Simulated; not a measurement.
**C5H4ClN: single-point calculation**

System: C5H4ClN, multiplicity 3.
Method: UKS wPBEh/STO-3G.

The geometry comes from this level: PBE0-D4/def2-TZVP.

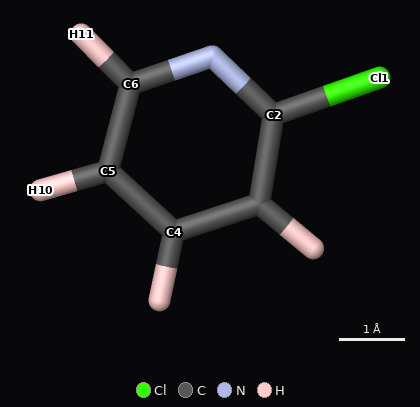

The input geometry (stick view, seen on its broad side; atoms are numbered from 1 in the order of the input). Bond lengths as drawn: C–C 1.38 to 1.39 Å, C–Cl 1.73 Å, C–H 1.08 to 1.09 Å and C–N 1.31 to 1.33 Å.

Outcome

- outcome: refused by the program
- hardware: 4 threads of Arm Neoverse N1, 23 GiB of memory available, shared host

The input was spoiled on purpose: periodic. The program refused the input: “YAML parse error: error: line 2 column 3: crystal: missing field `lattice` (a structure is typed as `lattice` and `atoms`, a molecule's as `atoms` in Å alone, or read from a run's directory, `checkpoint`) --> <input>:2:3 | 1 | crystal: 2 | periodic: [true, true, true] | ^ crystal: missing field `lattice` (a structure …”

Input file
```yaml
crystal:
  periodic: [true, true, true]
  atoms:
    - {symbol: Cl, position_ang: [-0.975137, -2.862546, -0.721884]}
    - {symbol: C, position_ang: [-0.416069, -1.251525, -0.419129]}
    - {symbol: C, position_ang: [-0.334280, -0.814925, 0.897727]}
    - {symbol: C, position_ang: [0.114899, 0.474512, 1.110122]}
    - {symbol: C, position_ang: [0.457489, 1.260000, 0.018916]}
    - {symbol: C, position_ang: [0.332494, 0.711053, -1.245096]}
    - {symbol: N, position_ang: [-0.098377, -0.528628, -1.466550]}
    - {symbol: H, position_ang: [-0.614126, -1.468814, 1.712380]}
    - {symbol: H, position_ang: [0.196314, 0.861547, 2.119335]}
    - {symbol: H, position_ang: [0.813415, 2.274780, 0.143762]}
    - {symbol: H, position_ang: [0.588577, 1.287648, -2.128884]}
basis:
  gaussian: {orbitals: STO-3G}
magnetization: {spin_polarized: true, initial_magnetization: 2}
hamiltonian: {xc: {name: wPBEh}}
```

Command:
```bash
dft run in.yaml --threads 4 --pin off --events-out ev --progress --plain --max-ram 10444MiB
```

Output
```
Error: YAML parse error: error: line 2 column 3: crystal: missing field `lattice` (a structure is typed as `lattice` and `atoms`, a molecule's as `atoms` in Å alone, or read from a run's directory, `checkpoint`)
 --> <input>:2:3
  |
1 | crystal:
2 |   periodic: [true, true, true]
  |   ^ crystal: missing field `lattice` (a structure is typed as `lattice` and `atoms`, a molecule's as `atoms` in Å alone, or read from a run's directory, `checkpoint`)
3 |   atoms:
4 |     - {symbol: Cl, position_ang: [-0.975137, -2.862546, -0.721884]}
  |
```

Cost: the run behind this (11 atoms in its input) lasted 0.05 s of wall time on 4 threads of Arm Neoverse N1. The machine was shared, so the time is rough. The program was a development build.
